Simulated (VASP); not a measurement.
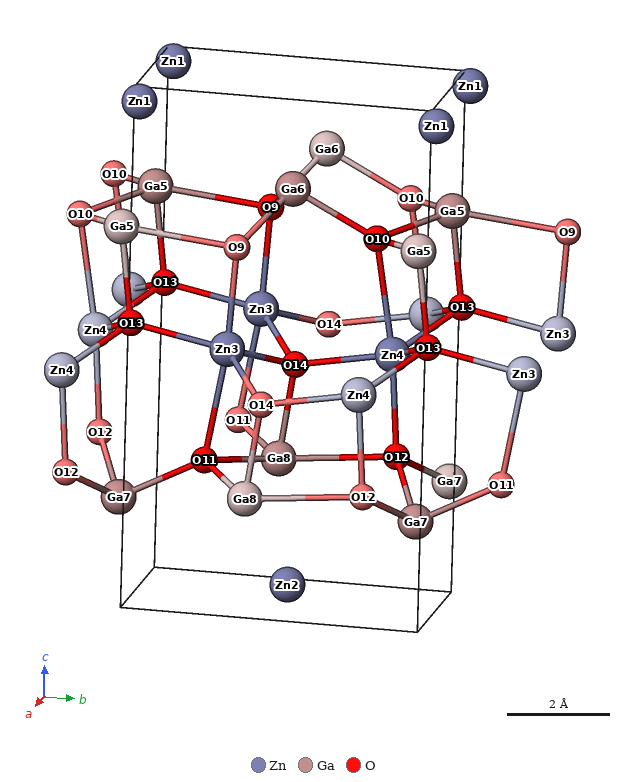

**Figure 1.** The input geometry (ball-and-stick view of the cell of the calculation, seen slightly off an axis; neighbours outside the cell are drawn fainter; atoms are numbered from 1 in the order of the input). An atom can appear more than once, as a periodic image.

Geometry relaxation of Zn$_{2}$Ga$_{2}$O$_{3}$ (part 1 of 8)

The run: geometry relaxation of Zn$_{2}$Ga$_{2}$O$_{3}$ (P1, 14 atoms in the cell). Method and program: Kohn-Sham DFT of a periodic cell, PBE, VASP PAW PBE potentials, recommended (VASP 6.6.1).

The structure was built on a prototype by a generator; it need not be a known phase. The run did not end well.

INCAR:
```
SYSTEM = Zn2Ga2O3
  PREC = Accurate
  ENCUT = 520
  EDIFF = 1E-6
  ISMEAR = 0
  SIGMA = 0.1
  LREAL = .False.
  LASPH = .True.
  NELM = 120
  ALGO = Normal
  ISIF = 3
  LWAVE = .False.
  LCHARG = .False.
  GGA = PE
  IBRION = 2
  NSW = 90
  EDIFFG = -0.01
  KPAR = 8
```

KPOINTS:
```
regular mesh
0
Gamma
  7 4 4
  0 0 0
```

POSCAR:
```
Zn2Ga2O3
1.0
    3.1706423700      0.0000000000      0.0000000000
   -0.0491629200      5.9935190400      0.0000000000
   -1.3387621800     -0.3166749100     10.3018304200
Zn Ga O
4 4 6
Direct
    0.9893029800      0.0162512500      0.9707748900
    0.5331989000      0.5076100100      0.0320806600
    0.0126044300      0.3365141000      0.5127318000
    0.4995785000      0.8359185500      0.4861493400
    0.1107798400      0.9809896300      0.7386690400
    0.6343607200      0.5009963800      0.7987871500
    0.8722605400      0.9696359600      0.2010862300
    0.4043734700      0.4523336700      0.2613480400
    0.0931074300      0.3686698100      0.7156109100
    0.5919227600      0.7826626600      0.7131888200
    0.9189639300      0.2590911100      0.2889487700
    0.4092244800      0.8485047100      0.2841176300
    0.0299262500      0.0118331700      0.5491183000
    0.4890685900      0.5077549400      0.4508669700
```

Machine: 8 threads of Intel Xeon (Sapphire Rapids), 176 GiB of memory available, shared host.

Launched with:
```bash
cat potpaw_PBE.64/Zn/POTCAR potpaw_PBE.64/Ga_d/POTCAR potpaw_PBE.64/O/POTCAR > POTCAR
mpirun -np 8 vasp_std > vasp.out
```

OSZICAR:
```
N       E                     dE             d eps       ncg     rms          rms(c)
DAV:   1     0.179388113841E+04    0.17939E+04   -0.59479E+04 10036   0.278E+03
DAV:   2     0.378323357692E+03   -0.14156E+04   -0.13444E+04  9404   0.797E+02
DAV:   3    -0.208780381924E+02   -0.39920E+03   -0.38161E+03 10548   0.280E+02
DAV:   4    -0.705463451521E+02   -0.49668E+02   -0.48882E+02 10998   0.998E+01
DAV:   5    -0.730084360723E+02   -0.24621E+01   -0.24521E+01 12322   0.228E+01    0.213E+01
DAV:   6    -0.611560498905E+02    0.11852E+02   -0.45607E+01 16968   0.618E+01    0.953E+00
DAV:   7    -0.618241821486E+02   -0.66813E+00   -0.10486E+01 10223   0.171E+01    0.668E+00
DAV:   8    -0.618014859957E+02    0.22696E-01   -0.27528E+00 13625   0.108E+01    0.283E+00
DAV:   9    -0.617090386307E+02    0.92447E-01   -0.39892E-01 13022   0.693E+00    0.117E+00
DAV:  10    -0.617019051013E+02    0.71335E-02   -0.13847E-01 11529   0.235E+00    0.490E-01
DAV:  11    -0.617011735509E+02    0.73155E-03   -0.27756E-02 13652   0.103E+00    0.229E-01
DAV:  12    -0.617011235251E+02    0.50026E-04   -0.34158E-03 12854   0.476E-01    0.105E-01
DAV:  13    -0.617012716254E+02   -0.14810E-03   -0.14028E-03 12887   0.270E-01    0.477E-02
DAV:  14    -0.617012558503E+02    0.15775E-04   -0.30470E-04 12166   0.175E-01    0.206E-02
DAV:  15    -0.617012649616E+02   -0.91114E-05   -0.13943E-04 11968   0.654E-02    0.125E-02
DAV:  16    -0.617012675014E+02   -0.25398E-05   -0.19852E-05 10800   0.322E-02    0.548E-03
DAV:  17    -0.617012681624E+02   -0.66098E-06   -0.51644E-06  9894   0.171E-02
   1 F= -.61701268E+02 E0= -.61697355E+02  d E =-.617013E+02
       N       E                     dE             d eps       ncg     rms          rms(c)
DAV:   1    -0.617141712834E+02   -0.12904E-01   -0.40261E-01 12464   0.500E+00    0.834E-01
DAV:   2    -0.617044293532E+02    0.97419E-02   -0.72401E-02 12257   0.264E+00    0.312E-01
DAV:   3    -0.617032081117E+02    0.12212E-02   -0.54320E-03 14516   0.604E-01    0.160E-01
DAV:   4    -0.617026151017E+02    0.59301E-03   -0.81848E-04 14220   0.372E-01    0.428E-02
DAV:   5    -0.617026155852E+02   -0.48348E-06   -0.53269E-04 10434   0.196E-01    0.230E-02
DAV:   6    -0.617026145302E+02    0.10551E-05   -0.58866E-05 13206   0.812E-02    0.101E-02
DAV:   7    -0.617026147466E+02   -0.21640E-06   -0.11165E-05 10549   0.503E-02    0.623E-03
DAV:   8    -0.617026150533E+02   -0.30679E-06   -0.37413E-06  8500   0.269E-02
   2 F= -.61702615E+02 E0= -.61698776E+02  d E =-.134689E-02
       N       E                     dE             d eps       ncg     rms          rms(c)
DAV:   1    -0.617040937339E+02   -0.14790E-02   -0.47074E-02 12468   0.171E+00    0.286E-01
DAV:   2    -0.617029482688E+02    0.11455E-02   -0.85055E-03 12215   0.907E-01    0.107E-01
DAV:   3    -0.617028040899E+02    0.14418E-03   -0.64343E-04 14468   0.208E-01    0.545E-02
DAV:   4    -0.617027339175E+02    0.70172E-04   -0.95697E-05 14518   0.128E-01    0.148E-02
DAV:   5    -0.617027333599E+02    0.55756E-06   -0.62431E-05 10438   0.665E-02    0.795E-03
DAV:   6    -0.617027332412E+02    0.11877E-06   -0.65406E-06 10314   0.279E-02
   3 F= -.61702733E+02 E0= -.61698924E+02  d E =-.146508E-02
       N       E                     dE             d eps       ncg     rms          rms(c)
DAV:   1    -0.617042165064E+02   -0.14831E-02   -0.27775E-01  9956   0.223E+00    0.228E-01
DAV:   2    -0.617042266648E+02   -0.10158E-04   -0.92468E-03 11526   0.722E-01    0.132E-01
DAV:   3    -0.617039511385E+02    0.27553E-03   -0.81486E-04 12062   0.265E-01    0.599E-02
DAV:   4    -0.617038908472E+02    0.60291E-04   -0.27481E-04 11312   0.147E-01    0.112E-02
DAV:   5    -0.617038978516E+02   -0.70044E-05   -0.88822E-05 10739   0.841E-02    0.931E-03
DAV:   6    -0.617038983473E+02   -0.49573E-06   -0.13311E-05 11452   0.492E-02    0.579E-03
DAV:   7    -0.617038983554E+02   -0.80581E-08   -0.20255E-06  6300   0.172E-02
   4 F= -.61703898E+02 E0= -.61700150E+02  d E =-.116511E-02
       N       E                     dE             d eps       ncg     rms          rms(c)
DAV:   1    -0.617080120694E+02   -0.41137E-02   -0.25013E+00  9950   0.672E+00    0.685E-01
DAV:   2    -0.617081582945E+02   -0.14623E-03   -0.84360E-02 11494   0.219E+00    0.399E-01
DAV:   3    -0.617057111552E+02    0.24471E-02   -0.75429E-03 12005   0.784E-01    0.182E-01
DAV:   4    -0.617051454333E+02    0.56572E-03   -0.25255E-03 11320   0.433E-01    0.339E-02
DAV:   5    -0.617052110825E+02   -0.65649E-04   -0.80720E-04 10849   0.227E-01    0.279E-02
DAV:   6    -0.617052140677E+02   -0.29852E-05   -0.10162E-04 11913   0.129E-01    0.168E-02
DAV:   7    -0.617052138173E+02    0.25037E-06   -0.17324E-05 11302   0.491E-02    0.778E-03
DAV:   8    -0.617052140650E+02   -0.24770E-06   -0.62590E-06 10038   0.241E-02
   5 F= -.61705214E+02 E0= -.61701695E+02  d E =-.248082E-02
       N       E                     dE             d eps       ncg     rms          rms(c)
DAV:   1    -0.617068854165E+02   -0.16716E-02   -0.44281E-01  9594   0.288E+00    0.324E-01
DAV:   2    -0.617067300443E+02    0.15537E-03   -0.19184E-02 10440   0.117E+00    0.168E-01
DAV:   3    -0.617064094274E+02    0.32062E-03   -0.19088E-03 12407   0.349E-01    0.878E-02
DAV:   4    -0.617062453926E+02    0.16403E-03   -0.39720E-04 11054   0.231E-01    0.233E-02
DAV:   5    -0.617062569787E+02   -0.11586E-04   -0.21075E-04 10618   0.102E-01    0.113E-02
DAV:   6    -0.617062579914E+02   -0.10127E-05   -0.28707E-05 12840   0.564E-02    0.700E-03
DAV:   7    -0.617062577950E+02    0.19641E-06   -0.33197E-06  8462   0.228E-02
   6 F= -.61706258E+02 E0= -.61702865E+02  d E =-.104373E-02
       N       E                     dE             d eps       ncg     rms          rms(c)
DAV:   1    -0.617138590053E+02   -0.76010E-02   -0.39950E+00  9590   0.869E+00    0.973E-01
DAV:   2    -0.617126696946E+02    0.11893E-02   -0.17450E-01 10426   0.356E+00    0.507E-01
DAV:   3    -0.617098186071E+02    0.28511E-02   -0.17257E-02 12426   0.106E+00    0.265E-01
DAV:   4    -0.617083253124E+02    0.14933E-02   -0.36185E-03 10910   0.675E-01    0.698E-02
DAV:   5    -0.617084349986E+02   -0.10969E-03   -0.18925E-03 10601   0.295E-01    0.331E-02
DAV:   6    -0.617084426755E+02   -0.76769E-05   -0.23730E-04 12832   0.160E-01    0.207E-02
DAV:   7    -0.617084407709E+02    0.19046E-05   -0.30815E-05 10384   0.641E-02    0.109E-02
DAV:   8    -0.617084411251E+02   -0.35421E-06   -0.12087E-05 13656   0.326E-02    0.416E-03
DAV:   9    -0.617084411307E+02   -0.55443E-08   -0.29462E-06  7692   0.198E-02
   7 F= -.61708441E+02 E0= -.61705490E+02  d E =-.322707E-02
       N       E                     dE             d eps       ncg     rms          rms(c)
DAV:   1    -0.617283261635E+02   -0.19885E-01   -0.16046E+01  9597   0.176E+01    0.195E+00
DAV:   2    -0.617254097376E+02    0.29164E-02   -0.71033E-01 10496   0.727E+00    0.102E+00
DAV:   3    -0.617140534338E+02    0.11356E-01   -0.69131E-02 12375   0.217E+00    0.533E-01
DAV:   4    -0.617079747853E+02    0.60786E-02   -0.15216E-02 10844   0.136E+00    0.139E-01
DAV:   5    -0.617084126690E+02   -0.43788E-03   -0.74597E-03 10589   0.588E-01    0.651E-02
DAV:   6    -0.617084454777E+02   -0.32809E-04   -0.93974E-04 12816   0.319E-01    0.410E-02
DAV:   7    -0.617084374351E+02    0.80426E-05   -0.12470E-04 10768   0.134E-01    0.209E-02
DAV:   8    -0.617084386886E+02   -0.12535E-05   -0.48504E-05 13864   0.702E-02    0.793E-03
DAV:   9    -0.617084387943E+02   -0.10569E-06   -0.12557E-05 10544   0.422E-02    0.394E-03
DAV:  10    -0.617084390437E+02   -0.24936E-06   -0.47501E-06  9776   0.142E-02
   8 F= -.61708439E+02 E0= -.61706450E+02  d E =-.322498E-02
       N       E                     dE             d eps       ncg     rms          rms(c)
DAV:   1    -0.617154598282E+02   -0.70210E-02   -0.42287E+00  9609   0.878E+00    0.991E-01
DAV:   2    -0.617136533880E+02    0.18064E-02   -0.17699E-01 10554   0.345E+00    0.515E-01
DAV:   3    -0.617105566577E+02    0.30967E-02   -0.17542E-02 12218   0.108E+00    0.269E-01
DAV:   4    -0.617090636421E+02    0.14930E-02   -0.38241E-03 11078   0.736E-01    0.706E-02
DAV:   5    -0.617091814158E+02   -0.11777E-03   -0.19992E-03 10751   0.328E-01    0.349E-02
DAV:   6    -0.617091905017E+02   -0.90860E-05   -0.28325E-04 12856   0.177E-01    0.213E-02
DAV:   7    -0.617091886562E+02    0.18455E-05   -0.34562E-05 10450   0.734E-02    0.121E-02
DAV:   8    -0.617091887212E+02   -0.65007E-07   -0.16760E-05 13472   0.345E-02    0.493E-03
DAV:   9    -0.617091884741E+02    0.24712E-06   -0.36547E-06  8696   0.239E-02
   9 F= -.61709188E+02 E0= -.61706706E+02  d E =-.397441E-02
       N       E                     dE             d eps       ncg     rms          rms(c)
DAV:   1    -0.617107084588E+02   -0.15197E-02   -0.66816E-01  9575   0.342E+00    0.332E-01
DAV:   2    -0.617109182453E+02   -0.20979E-03   -0.23436E-02 10626   0.119E+00    0.173E-01
DAV:   3    -0.617106277630E+02    0.29048E-03   -0.22181E-03 12300   0.396E-01    0.915E-02
DAV:   4    -0.617104622755E+02    0.16549E-03   -0.46031E-04 11356   0.262E-01    0.265E-02
DAV:   5    -0.617104712399E+02   -0.89644E-05   -0.22362E-04 10598   0.112E-01    0.114E-02
DAV:   6    -0.617104729046E+02   -0.16646E-05   -0.38011E-05 12624   0.629E-02    0.736E-03
DAV:   7    -0.617104727451E+02    0.15944E-06   -0.47975E-06  9909   0.275E-02
  10 F= -.61710473E+02 E0= -.61708144E+02  d E =-.128427E-02
       N       E                     dE             d eps       ncg     rms          rms(c)
DAV:   1    -0.617155037071E+02   -0.50308E-02   -0.60300E+00  9584   0.103E+01    0.999E-01
DAV:   2    -0.617176863757E+02   -0.21827E-02   -0.21351E-01 10472   0.366E+00    0.522E-01
DAV:   3    -0.617151786869E+02    0.25077E-02   -0.20778E-02 12392   0.123E+00    0.276E-01
DAV:   4    -0.617136704638E+02    0.15082E-02   -0.42993E-03 11474   0.778E-01    0.794E-02
DAV:   5    -0.617137593318E+02   -0.88868E-04   -0.20318E-03 10558   0.320E-01    0.337E-02
DAV:   6    -0.617137723052E+02   -0.12973E-04   -0.31964E-04 12702   0.186E-01    0.214E-02
DAV:   7    -0.617137711207E+02    0.11845E-05   -0.43652E-05 11046   0.806E-02    0.124E-02
DAV:   8    -0.617137713982E+02   -0.27749E-06   -0.17882E-05 13462   0.434E-02    0.538E-03
DAV:   9    -0.617137713949E+02    0.32669E-08   -0.49549E-06  9910   0.312E-02
  11 F= -.61713771E+02 E0= -.61711889E+02  d E =-.458292E-02
       N       E                     dE             d eps       ncg     rms          rms(c)
DAV:   1    -0.617212046291E+02   -0.74332E-02   -0.24244E+01  9574   0.209E+01    0.200E+00
DAV:   2    -0.617330256179E+02   -0.11821E-01   -0.87699E-01 10356   0.758E+00    0.105E+00
DAV:   3    -0.617233351130E+02    0.96905E-02   -0.85626E-02 12730   0.258E+00    0.558E-01
DAV:   4    -0.617171643063E+02    0.61708E-02   -0.17990E-02 11258   0.152E+00    0.160E-01
DAV:   5    -0.617175254402E+02   -0.36113E-03   -0.81435E-03 10502   0.614E-01    0.665E-02
DAV:   6    -0.617175684643E+02   -0.43024E-04   -0.11515E-03 12616   0.349E-01    0.416E-02
DAV:   7    -0.617175654705E+02    0.29937E-05   -0.18074E-04 10990   0.160E-01    0.237E-02
DAV:   8    -0.617175659095E+02   -0.43895E-06   -0.64917E-05 13396   0.996E-02    0.983E-03
DAV:   9    -0.617175665428E+02   -0.63334E-06   -0.20376E-05 10904   0.611E-02    0.448E-03
DAV:  10    -0.617175670498E+02   -0.50696E-06   -0.84238E-06 12312   0.157E-02
  12 F= -.61717567E+02 E0= -.61716405E+02  d E =-.837858E-02
       N       E                     dE             d eps       ncg     rms          rms(c)
DAV:   1    -0.617239299522E+02   -0.63634E-02   -0.28282E+00  9761   0.713E+00    0.763E-01
DAV:   2    -0.617231424785E+02    0.78747E-03   -0.10481E-01 10806   0.275E+00    0.400E-01
DAV:   3    -0.617215449854E+02    0.15975E-02   -0.10485E-02 11860   0.893E-01    0.209E-01
DAV:   4    -0.617206996086E+02    0.84538E-03   -0.24005E-03 11326   0.556E-01    0.549E-02
DAV:   5    -0.617207504950E+02   -0.50886E-04   -0.10824E-03 10606   0.241E-01    0.246E-02
DAV:   6    -0.617207573083E+02   -0.68132E-05   -0.15687E-04 12742   0.133E-01    0.156E-02
DAV:   7    -0.617207568096E+02    0.49863E-06   -0.23753E-05 11261   0.584E-02    0.864E-03
DAV:   8    -0.617207571449E+02   -0.33527E-06   -0.82250E-06 11734   0.368E-02
  13 F= -.61720757E+02 E0= -.61719770E+02  d E =-.319010E-02
       N       E                     dE             d eps       ncg     rms          rms(c)
DAV:   1    -0.617494517254E+02   -0.28695E-01   -0.25692E+01  9764   0.218E+01    0.230E+00
DAV:   2    -0.617475749307E+02    0.18768E-02   -0.98708E-01 10736   0.859E+00    0.121E+00
DAV:   3    -0.617335124601E+02    0.14062E-01   -0.96005E-02 11720   0.277E+00    0.639E-01
DAV:   4    -0.617256215705E+02    0.78909E-02   -0.23558E-02 11146   0.166E+00    0.167E-01
DAV:   5    -0.617260264351E+02   -0.40486E-03   -0.92755E-03 10484   0.718E-01    0.713E-02
DAV:   6    -0.617260957432E+02   -0.69308E-04   -0.14903E-03 12727   0.416E-01    0.452E-02
DAV:   7    -0.617260930344E+02    0.27088E-05   -0.23116E-04 11462   0.194E-01    0.254E-02
DAV:   8    -0.617260956536E+02   -0.26192E-05   -0.82430E-05 13114   0.102E-01    0.103E-02
DAV:   9    -0.617260966611E+02   -0.10076E-05   -0.25373E-05 11264   0.646E-02    0.496E-03
DAV:  10    -0.617260973065E+02   -0.64536E-06   -0.11052E-05 12876   0.237E-02    0.335E-03
DAV:  11    -0.617260973634E+02   -0.56880E-07   -0.12323E-06  5591   0.117E-02
  14 F= -.61726097E+02 E0= -.61725464E+02  d E =-.853031E-02
       N       E                     dE             d eps       ncg     rms          rms(c)
DAV:   1    -0.617281995070E+02   -0.21022E-02   -0.17361E+00  9768   0.556E+00    0.591E-01
DAV:   2    -0.617277500513E+02    0.44946E-03   -0.62617E-02 10618   0.212E+00    0.310E-01
DAV:   3    -0.617268063842E+02    0.94367E-03   -0.65356E-03 12422   0.709E-01    0.162E-01
DAV:   4    -0.617263028696E+02    0.50351E-03   -0.14544E-03 11180   0.424E-01    0.418E-02
DAV:   5    -0.617263346003E+02   -0.31731E-04   -0.65209E-04 10568   0.175E-01    0.186E-02
DAV:   6    -0.617263374633E+02   -0.28629E-05   -0.83306E-05 12765   0.981E-02    0.115E-02
DAV:   7    -0.617263373990E+02    0.64239E-07   -0.13858E-05 10583   0.415E-02    0.641E-03
DAV:   8    -0.617263376150E+02   -0.21593E-06   -0.47639E-06  9678   0.251E-02
  15 F= -.61726338E+02 E0= -.61725767E+02  d E =-.877057E-02
       N       E                     dE             d eps       ncg     rms          rms(c)
DAV:   1    -0.617341731348E+02   -0.78357E-02   -0.48965E+00  9642   0.871E+00    0.839E-01
DAV:   2    -0.617339829518E+02    0.19018E-03   -0.11421E-01 12344   0.224E+00    0.488E-01
DAV:   3    -0.617292472900E+02    0.47357E-02   -0.87089E-03 11766   0.765E-01    0.165E-01
DAV:   4    -0.617289723159E+02    0.27497E-03   -0.33267E-03 10896   0.515E-01    0.440E-02
DAV:   5    -0.617290383634E+02   -0.66048E-04   -0.96115E-04 10472   0.350E-01    0.320E-02
DAV:   6    -0.617290401860E+02   -0.18225E-05   -0.14476E-04 11688   0.168E-01    0.202E-02
DAV:   7    -0.617290432998E+02   -0.31138E-05   -0.53271E-05 13808   0.582E-02    0.117E-02
DAV:   8    -0.617290420382E+02    0.12616E-05   -0.13814E-05 12612   0.475E-02    0.416E-03
DAV:   9    -0.617290425046E+02   -0.46643E-06   -0.55342E-06  9024   0.187E-02
  16 F= -.61729043E+02 E0= -.61728564E+02  d E =-.270489E-02
       N       E                     dE             d eps       ncg     rms          rms(c)
DAV:   1    -0.617379618947E+02   -0.89199E-02   -0.72175E+00  9644   0.106E+01    0.102E+00
DAV:   2    -0.617377590503E+02    0.20284E-03   -0.16828E-01 12237   0.273E+00    0.592E-01
DAV:   3    -0.617308592653E+02    0.68998E-02   -0.13376E-02 11965   0.958E-01    0.203E-01
DAV:   4    -0.617304285134E+02    0.43075E-03   -0.48669E-03 10720   0.650E-01    0.538E-02
DAV:   5    -0.617305365014E+02   -0.10799E-03   -0.15171E-03 10488   0.441E-01    0.391E-02
DAV:   6    -0.617305403032E+02   -0.38018E-05   -0.22788E-04 11464   0.209E-01    0.249E-02
DAV:   7    -0.617305453986E+02   -0.50955E-05   -0.87925E-05 14942   0.734E-02    0.145E-02
DAV:   8    -0.617305433202E+02    0.20784E-05   -0.21507E-05 12995   0.559E-02    0.532E-03
DAV:   9    -0.617305439973E+02   -0.67707E-06   -0.85606E-06  9720   0.237E-02
  17 F= -.61730544E+02 E0= -.61730157E+02  d E =-.420638E-02
       N       E                     dE             d eps       ncg     rms          rms(c)
DAV:   1    -0.617344227074E+02   -0.38794E-02   -0.14945E+00  9759   0.535E+00    0.607E-01
DAV:   2    -0.617342703813E+02    0.15233E-03   -0.74522E-02 10366   0.244E+00    0.309E-01
DAV:   3    -0.617335628697E+02    0.70751E-03   -0.71355E-03 11606   0.765E-01    0.159E-01
```

Cost: the PBE cell relaxation behind this (14 atoms in its input) was stopped at its time limit after 69 min of wall time on 8 MPI ranks of Intel Xeon Platinum 8488C (Sapphire Rapids). The machine was shared with other jobs, which can slow a run.
